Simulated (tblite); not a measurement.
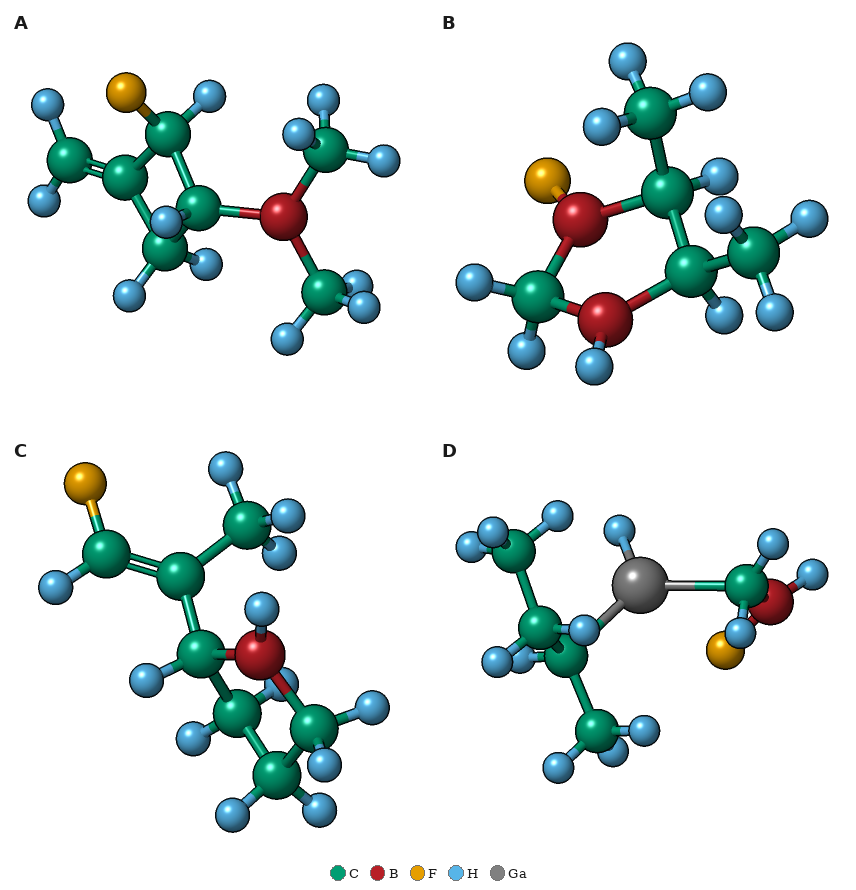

Figure made from data computed with tblite.

```xyz
21
charge 0, multiplicity 1
C     3.3707    0.0608    0.4794
C     2.0676    0.1098    0.3012
C     1.1633    0.6596   -0.7688
C    -0.0249    0.5373    0.2230
B    -1.4193   -0.0503   -0.2351
C    -2.2928   -0.8596    0.7952
C    -1.9150    0.1903   -1.7101
C     0.8986   -0.2516    1.1790
F     0.9527    0.2068    2.4786
H     3.7993   -0.3360    1.3842
H     4.0569    0.4254   -0.2668
H     1.0744    0.0011   -1.6324
H     1.4076    1.6619   -1.1167
H    -0.2108    1.5141    0.6821
H    -2.5237   -0.2405    1.6617
H    -3.2334   -1.2252    0.3912
H    -1.7499   -1.7165    1.1924
H    -1.4091    1.0050   -2.2224
H    -2.9875    0.3632   -1.7704
H    -1.7263   -0.7131   -2.2922
H     0.6926   -1.3256    1.2463
```

**Which picture belongs to the input above?**

A. The file holds C7H12BF, `C=C1C[C@@H](B(C)C)[C@@H]1F`.

Timing: 4 timed runs behind this (inputs of 19 to 21 atoms) took 0.97 to 1.4 s of wall time each, on one thread of Arm Neoverse N1. The hosts were shared with other jobs, which can slow a run.
